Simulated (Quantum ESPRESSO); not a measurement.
# Band gap under strain: blue phosphorene monolayer

Runs of a blue phosphorene monolayer, by LDA in Quantum ESPRESSO; each point is a run of its own.

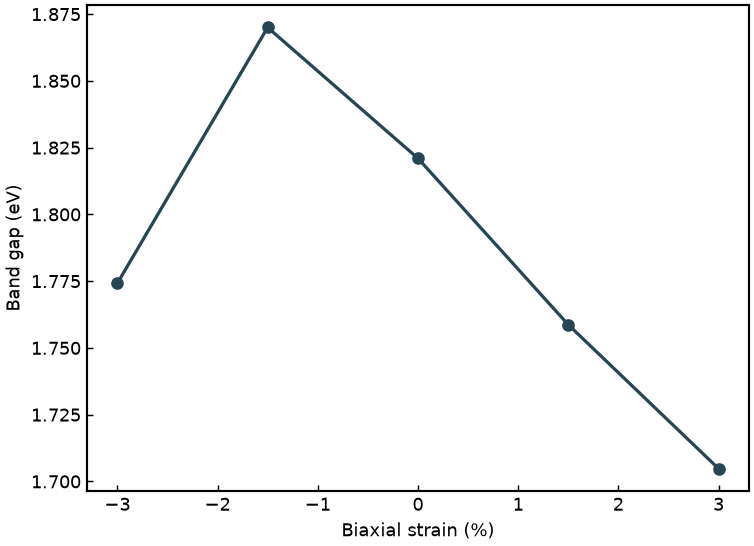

The gap is 1.82 eV in the starting cell, from which the strain counts, 1.77 eV at −3 % and 1.70 eV at +3 %. Among these cells the one at −1.5 % has the lowest energy, so the starting cell isn't quite the equilibrium of this functional. It is widest at -1.5 %. The gaps are taken between the mesh's k-points, so a finer mesh can make them a little smaller.

```
Biaxial strain (%)  Band gap (eV)
                −3           1.77
              −1.5           1.87
                 0           1.82
               1.5           1.76
                 3           1.70
```

Values given without a source come from calculations.

Measured cost: 87 s on 2 MPI ranks of Intel Xeon Platinum 8488C (Sapphire Rapids), shared host (Quantum ESPRESSO, whole script of 5 runs, LDA, P, k-mesh 12×12×1, cutoff 40 Ry).

[This study's Quantum ESPRESSO runs used version 7.5.]
